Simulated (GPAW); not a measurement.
## Ir chain with two Zn atoms in line: current against bias, fitted and tested on a withheld row

System: Ir chain with two Zn atoms in line, 16 Ir and 2 Zn in the cell. Cell as run: a = 9.000, b = 9.000, c = 41.901 Å, angles 90.0, 90.0, 90.0°, 18 atoms. From the study “An Ir chain with two Zn atoms in line: relaxation, then transmission at several levels”.

Method: GPAW LCAO, PAW setups; relaxation of the junction within the symmetry of its start, lead ends held; GPAW LCAO, PAW setups; Landauer transmission from Green's functions with principal layers (ASE), zero bias (GPAW 26.7.0). Settings shared by all rows: DZP basis, PBE, grid spacing 0.2 Å, smearing width 0.1 eV, energies (-2, 2, 0.025) eV, broadening 0.0001 eV, 1×1×2 SCF mesh, 10 k-points along the leads, period 11.5 Å, temperature 300 K. The leads kept an estimated spacing and the cell its length, so the junction may be under some tension or compression. The geometry comes from the orbital basis, which tends to overbind, and kept the symmetry of the start, so a structure of lower symmetry may lie lower. The run had no spin polarisation, so a magnetic state, which chains and small molecules with open shells often have, wasn't tested. Spin-orbit coupling is left out, which matters for the heavy atoms here. The currents use the zero-bias T(E) throughout, which holds only while the bias is small against the distance to the nearest feature.

Current through one cell, from the zero-bias transmission. not self-consistent under bias; the bias window is split evenly.

Results; the value marked ? is withheld:

| bias (V) | current (μA) |
| --- | --- |
| 0.1 | 7.9 |
| 0.2 | 15.9 |
| 0.5 | ? |
| 1 | 79.1 |
| 1.5 | 118.5 |
| 2 | 158.0 |

**Question.** Fit the rows given and predict the current at bias = 0.5 V.

**Law.** With a transmission fixed at zero bias and a window split evenly, the current is odd in the bias: the first term is the conductance and the next ones follow the change of the transmission across the window. In symbols, I = c1 V + c3 V³ + c5 V⁵, with current in μA.

**Fit.** Least squares on 5 rows gives c1 = 79.283, c3 = -0.20159 and c5 = 0.032739.

| bias (V) | computed | fit | computed − fit |
| --- | --- | --- | --- |
| 0.1 | 7.9 | 7.93 | -0.03 |
| 0.2 | 15.9 | 15.85 | 0.05 |
| 1 | 79.1 | 79.11 | -0.01 |
| 1.5 | 118.5 | 118.49 | 0.01 |
| 2 | 158.0 | 158.00 | 0.00 |

In this fit the linear term is a conductance of 1.02 G₀ (G₀ = 77.48 μS).

**Prediction.** At bias = 0.5 V the law predicts 39.62 μA. The computed value is 39.6 μA, within one unit of its last digit of the prediction. The row lies between fitted rows, so this is an interpolation. The miss is of the size of the rounding of the printed values.

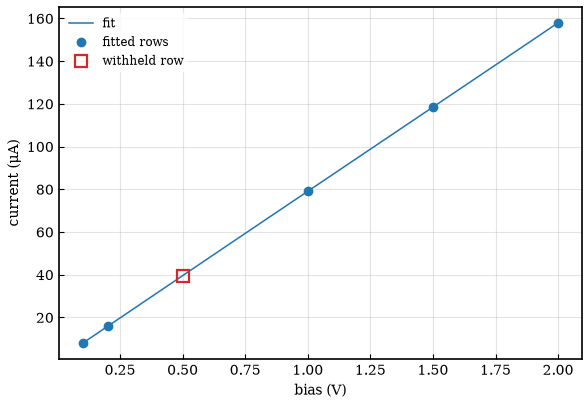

The rows, the fitted law and the withheld row.

Run time: 3.9 min on 1 thread of Arm Neoverse V1, shared host (GPAW, transmission, PBE, LCAO, ZnIr8, 18 atoms, k-mesh 1×1×2, basis dzp, transverse mesh 1×1).

[Hosts, paths, dates, database ids (printed as entryN), source tags and the programs' standing remarks are cut or masked in the printed files.]
